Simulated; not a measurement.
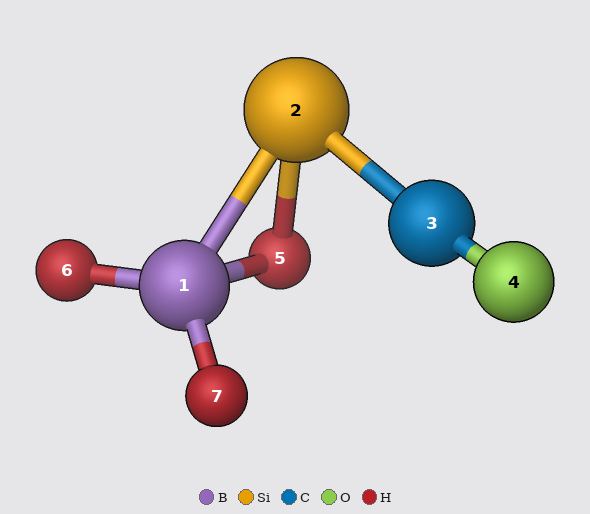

Computed geometry: PBE-D4/def2-SVP optimisation. No frequency run is at hand to confirm it as a minimum.

Give the bond lengths.

```csv
bond,length (Å)
B1–Si2,2.002
B1–H5,1.425
B1–H6,1.219
B1–H7,1.216
Si2–C3,1.887
Si2–H5,1.676
C3–O4,1.157
```

The calculation behind this (7 atoms in its input) took 27 s (wall time) on 2 threads of Arm Neoverse V2. The host was shared, and the program was a development build.
